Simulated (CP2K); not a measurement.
# C8H14 (allylcyclopentane): GFN0-xTB

What is the energy difference between two shapes of C8H14 (allylcyclopentane) at GFN0-xTB? 

The calculation is run with CP2K 2026.2.

4 further runs of the same task are left out: 4 that didn't finish.

## Step 1: The structure to begin with

C8H14 has 22 atoms, charge 0, and is taken as a singlet. SMILES: `C=CCC1CCCC1`. The coordinates come from a GFN2-xTB relaxation. This is one conformer, not always the lowest.

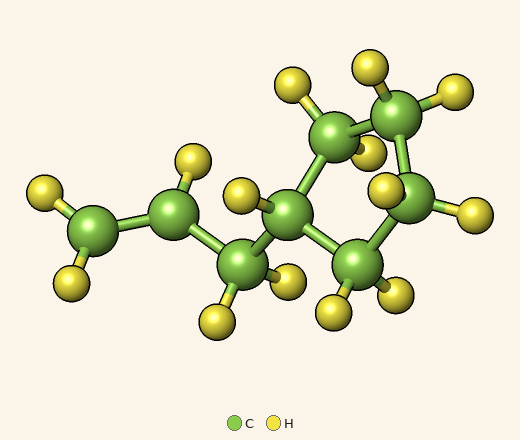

Viewed from a chosen angle; carbon green, hydrogen yellow.

## Step 2: Energy and gradient at GFN0-xTB

Input file molecule.xyz:

```xyz
22

C     -0.674580    -2.886470     1.821040
C     -1.022730    -2.003800     0.904310
C     -0.118480    -1.511520    -0.180190
C      0.276440    -0.047430     0.034630
C     -0.888500     0.940020    -0.053720
C     -0.222200     2.303030    -0.280210
C      1.165820     2.003240    -0.879800
C      1.228460     0.481550    -1.039410
H     -1.351140    -3.207290     2.594910
H      0.306660    -3.332240     1.832830
H     -2.014510    -1.571990     0.915110
H      0.786980    -2.121710    -0.208890
H     -0.624350    -1.603160    -1.145710
H      0.753430     0.046700     1.015840
H     -1.514870     0.679810    -0.909350
H     -1.511040     0.934890     0.839550
H     -0.820280     2.928490    -0.942060
H     -0.117070     2.833460     0.666470
H      1.949350     2.339240    -0.199990
H      1.315080     2.510730    -1.832070
H      2.240910     0.095050    -0.929770
H      0.856620     0.189390    -2.023520
```

Input file mol.inp:

```
&GLOBAL
  PROJECT mol
  RUN_TYPE ENERGY_FORCE
  PRINT_LEVEL MEDIUM
&END GLOBAL

&FORCE_EVAL
  METHOD QUICKSTEP
  &DFT
    # Quickstep
    &QS
      METHOD XTB
      EPS_DEFAULT 1.0E-10
      &XTB
        GFN_TYPE 0
        CHECK_ATOMIC_CHARGES F
      &END XTB
    &END QS
    &POISSON
      PERIODIC NONE
      POISSON_SOLVER ANALYTIC
    &END POISSON
    &SCF
      SCF_GUESS ATOMIC
      EPS_SCF 1.0E-07
      MAX_SCF 150
      ADDED_MOS 4
      &DIAGONALIZATION
        ALGORITHM STANDARD
      &END DIAGONALIZATION
      &MIXING
        METHOD DIRECT_P_MIXING
        ALPHA 0.4
      &END MIXING
      &SMEAR ON
        METHOD FERMI_DIRAC
        ELECTRONIC_TEMPERATURE [K] 300
      &END SMEAR
    &END SCF
    &PRINT
      &MOMENTS
        PERIODIC F
        REFERENCE COM
        MAX_MOMENT 1
      &END MOMENTS
      &MO ON
        ENERGIES T
        OCCUPATION_NUMBERS T
        NDIGITS 6
        &EACH
          QS_SCF 0
        &END EACH
        ADD_LAST NUMERIC
      &END MO
      &HIRSHFELD OFF
      &END HIRSHFELD
    &END PRINT
  &END DFT
  # atoms, cell and kinds
  &SUBSYS
    # box in angstrom
    &CELL
      ABC 12.3 14.3 12.6
      PERIODIC NONE
    &END CELL
    &TOPOLOGY
      COORD_FILE_NAME molecule.xyz
      COORD_FILE_FORMAT XYZ
      &CENTER_COORDINATES
      &END CENTER_COORDINATES
    &END TOPOLOGY
  &END SUBSYS
  &PRINT
    &FORCES ON
    &END FORCES
  &END PRINT
&END FORCE_EVAL
```

Started as:

```bash
OMP_NUM_THREADS=1 cp2k.psmp -i mol.inp -o mol.out
```

Output:

```text
CP2K| version string:                                       CP2K version 2026.2
[...]
 GLOBAL| Method name                                                        CP2K
[...]
 GLOBAL| Run type                                                   ENERGY_FORCE
[...]
                             - Atoms:                                         22
[...]
                             - Spherical basis functions:                     60
[...]
 Number of electrons:                                                         46
[...]
  Fermi energy:                                                -0.28541394391035
[...]
 TB_DIPOLE| Moment [Debye]          0.07661876       0.24953951      -0.37561766
 TB_DIPOLE| Derivative [a.u.]       0.00000000       0.00000000       0.00000000
[...]
 ENERGY| Total FORCE_EVAL ( QS ) energy [hartree]            -24.663631206585638
 FORCES| Atomic forces [hartree/bohr]
 FORCES|   Atom     x               y               z               |f|
 FORCES|      1 -1.54237989E-03  5.33104769E-03 -5.55585079E-03   7.85280098E-03
 FORCES|      2  3.52322767E-03 -2.59687672E-03  1.90058533E-03   4.77170058E-03
 FORCES|      3 -1.55402832E-04  3.67644715E-03  2.84999179E-04   3.69075036E-03
 FORCES|      4 -9.65090089E-05  2.60284771E-04 -5.48823544E-04   6.15036124E-04
 FORCES|      5  2.78267212E-03 -1.41332948E-03 -2.00536729E-04   3.12745573E-03
 FORCES|      6  6.44529709E-04 -1.57653084E-03 -3.38041521E-04   1.73641588E-03
 FORCES|      7 -1.25558462E-03 -1.49874488E-03  3.78819377E-04   1.99154038E-03
 FORCES|      8 -1.99657363E-03 -1.70009273E-04  2.42272469E-03   3.14401086E-03
 FORCES|      9 -2.66519661E-03 -1.13220611E-03  2.87482728E-03   4.08041610E-03
 FORCES|     10  4.00057745E-03 -1.29621920E-03 -7.66113286E-04   4.27454486E-03
 FORCES|     11 -2.21850047E-03  1.65727168E-03 -2.68265710E-04   2.78213232E-03
 FORCES|     12  7.98881344E-04  1.86937628E-04  9.19791423E-04   1.23254750E-03
 FORCES|     13 -2.06215386E-04  1.37743681E-03  7.20930663E-05   1.39465206E-03
[...]
```

It took 0.42 s on 1 thread of Arm Neoverse N1, shared host; peak memory 0.14 GiB.

## Step 3: The distorted shape, same level

Input file molecule.xyz:

```xyz
22

C     -0.646306    -2.930699     1.840980
C     -0.926566    -1.993298     0.830313
C     -0.151302    -1.533414    -0.069225
C      0.328732    -0.025157     0.050636
C     -0.887720     0.916222    -0.020059
C     -0.284206     2.348393    -0.261424
C      1.184915     1.903994    -0.909467
C      1.262016     0.481164    -1.072117
H     -1.507779    -3.275055     2.570811
H      0.363265    -3.396809     1.802675
H     -2.027899    -1.552161     1.004885
H      0.849903    -2.187076    -0.157924
H     -0.558566    -1.623613    -1.092896
H      0.762842    -0.001573     0.975711
H     -1.587500     0.762378    -0.866018
H     -1.585316     0.977811     0.876665
H     -0.849287     2.859971    -0.979873
H     -0.087545     2.861461     0.698887
H      1.885881     2.256156    -0.211873
H      1.295955     2.518601    -1.862398
H      2.263459     0.111096    -0.819716
H      0.846099     0.192962    -2.127871
```

Input file calc.inp:

```
&GLOBAL
 PROJECT_NAME calc
 RUN_TYPE ENERGY_FORCE
 PRINT_LEVEL MEDIUM
&END GLOBAL
&FORCE_EVAL
 METHOD Quickstep
 &DFT
  CHARGE 0
  MULTIPLICITY 1
  &QS
   METHOD XTB
   EPS_DEFAULT 1.0E-10
   &XTB
    GFN_TYPE 0
    CHECK_ATOMIC_CHARGES F
   &END XTB
  &END QS
  # cluster boundary conditions
  &POISSON
   PERIODIC NONE
   POISSON_SOLVER ANALYTIC
  &END POISSON
  &SCF
   SCF_GUESS ATOMIC
   EPS_SCF 1.0E-07
   MAX_SCF 150
   ADDED_MOS 4
   &DIAGONALIZATION
    ALGORITHM STANDARD
   &END DIAGONALIZATION
   &MIXING
    METHOD DIRECT_P_MIXING
    ALPHA 0.4
   &END MIXING
   &SMEAR ON
    METHOD FERMI_DIRAC
    ELECTRONIC_TEMPERATURE [K] 300
   &END SMEAR
  &END SCF
  # extra output
  &PRINT
   &MOMENTS
    PERIODIC F
    REFERENCE COM
    MAX_MOMENT 1
   &END MOMENTS
   &MO ON
    ENERGIES T
    OCCUPATION_NUMBERS T
    NDIGITS 6
    &EACH
     QS_SCF 0
    &END EACH
    ADD_LAST NUMERIC
   &END MO
   &HIRSHFELD OFF
   &END HIRSHFELD
  &END PRINT
 &END DFT
 &SUBSYS
  # vacuum box
  &CELL
   ABC [angstrom] 12.3 14.3 12.7
   PERIODIC NONE
  &END CELL
  &TOPOLOGY
   COORD_FILE_NAME molecule.xyz
   COORD_FILE_FORMAT XYZ
   &CENTER_COORDINATES
   &END CENTER_COORDINATES
  &END TOPOLOGY
 &END SUBSYS
 # extra output
 &PRINT
  &FORCES ON
  &END FORCES
 &END PRINT
&END FORCE_EVAL
```

Started as:

```bash
OMP_NUM_THREADS=1 cp2k.psmp calc.inp > calc.out
```

Output:

```text
CP2K| version string:                                       CP2K version 2026.2
[...]
 GLOBAL| Method name                                                        CP2K
[...]
 GLOBAL| Run type                                                   ENERGY_FORCE
[...]
                             - Atoms:                                         22
[...]
                             - Spherical basis functions:                     60
[...]
 Number of electrons:                                                         46
[...]
  Fermi energy:                                                -0.30764790778015
[...]
 TB_DIPOLE| Moment [Debye]          0.72139056       0.91353638      -1.14467721
 TB_DIPOLE| Derivative [a.u.]       0.00000000       0.00000000       0.00000000
[...]
 ENERGY| Total FORCE_EVAL ( QS ) energy [hartree]            -24.571123913252194
 FORCES| Atomic forces [hartree/bohr]
 FORCES|   Atom     x               y               z               |f|
 FORCES|      1 -2.79644280E-02  2.64017077E-02 -3.03172216E-02   4.89713521E-02
 FORCES|      2 -1.45296382E-01 -8.91971473E-02  1.98095621E-01   2.61359991E-01
 FORCES|      3  1.52619965E-01  4.83098976E-02 -1.52709466E-01   2.21239420E-01
 FORCES|      4 -5.15102470E-02 -2.01654557E-02 -4.88707277E-02   7.38125950E-02
 FORCES|      5 -1.92319429E-02  2.86801963E-02  1.04039511E-02   3.60647125E-02
 FORCES|      6  5.00888218E-02 -5.56411358E-02  1.19662376E-02   7.58156772E-02
 FORCES|      7 -4.39041203E-02  8.06668797E-02 -2.00254401E-02   9.39985932E-02
 FORCES|      8 -2.39197130E-02 -4.92507987E-02 -1.31825960E-02   5.63167353E-02
 FORCES|      9  4.18579798E-02  1.17626622E-02 -2.76805148E-02   5.15428132E-02
 FORCES|     10 -1.98554020E-02  2.26318525E-03  7.43652800E-03   2.13227800E-02
 FORCES|     11  4.04983702E-02 -1.27512694E-02 -1.40302330E-02   4.47164433E-02
 FORCES|     12 -3.10758952E-02  2.38216027E-02  7.60466550E-03   3.98874787E-02
 FORCES|     13 -3.05928922E-03  3.71728773E-03  1.52157768E-03   5.04902735E-03
[...]
```

Wall time 0.42 s (1 thread of Arm Neoverse N1, shared host); peak memory 0.14 GiB.

## Step 4: Results

At GFN0-xTB:

| quantity | value |
| --- | --- |
| first shape: total energy | -24.66363 Eh |
| first shape: dipole moment (from atomic charges alone) | 0.46 D |
| first shape: HOMO energy | -11.95 eV |
| first shape: LUMO energy | -6.89 eV |
| first shape: HOMO–LUMO gap | 5.06 eV |
| first shape: dispersion energy | -20.42 kJ/mol |
| first shape: largest force on an atom | 0.404 eV/Å |
| distorted shape: total energy | -24.57112 Eh |
| distorted shape: dipole moment (from atomic charges alone) | 1.63 D |
| distorted shape: HOMO energy | -11.43 eV |
| distorted shape: LUMO energy | -7.49 eV |
| distorted shape: HOMO–LUMO gap | 3.93 eV |
| distorted shape: dispersion energy | -20.41 kJ/mol |
| distorted shape: largest force on an atom | 13.440 eV/Å |
| energy change with the atoms displaced | 2.517 eV |

**Reading.** With the atoms displaced the energy rises by 2.52 eV (243 kJ/mol). The first shape isn't relaxed at this level, so the change isn't measured from a minimum. The largest force (first shape) is 0.40 eV/Å: the shape isn't a stationary point for this species at this level. The dipole (first shape) comes from point charges on the atoms alone, without atomic dipoles, so it is partial. The dipole (distorted shape) comes from point charges on the atoms alone, without atomic dipoles, so it is partial.
